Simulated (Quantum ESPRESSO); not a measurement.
# Band structure of 1T-SnS₂, 1 layer

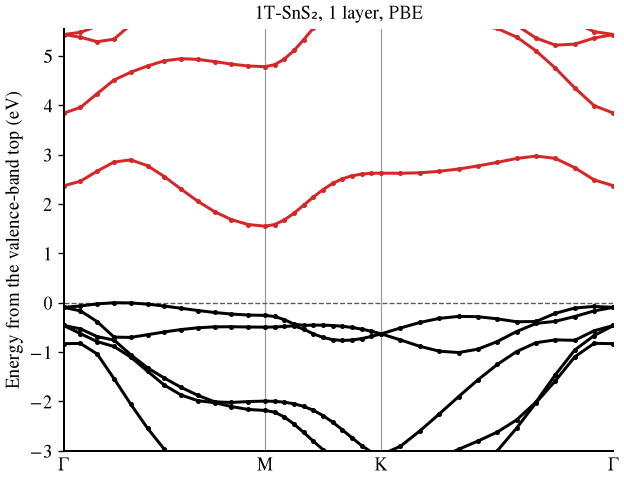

1T-SnS₂, 1 layer, a = 3.679 Å in the plane. These bands were taken from a PBE calculation by Quantum ESPRESSO. Dots are the computed points. Zero is the top of the valence band.

Along this path the valence-band top lies between Γ and M (about 25 % of the way from Γ) and the conduction-band bottom at M. The gap between them is 1.55 eV and indirect; the smallest vertical gap is 1.81 eV, at M. PBE as a rule gives too small a gap, so the measured one is probably larger. Spin–orbit coupling is left out.

Wall times in the study that this comes from, which may hold more runs than are used here (Quantum ESPRESSO's pw.x, PBE, SnS2, 3 atoms, cutoff 40 Ry), all on 4 MPI ranks of Intel Xeon at 2.70GHz, shared host:

| run | k-mesh | wall time |
| --- | --- | --- |
| SCF | 12×12×1 | 15 s |
| bands at fixed density | – | 19 s |

Each time is that of one step. Some steps read the files of earlier runs, which need not all be listed here.

[This study's Quantum ESPRESSO runs used version 7.5.]
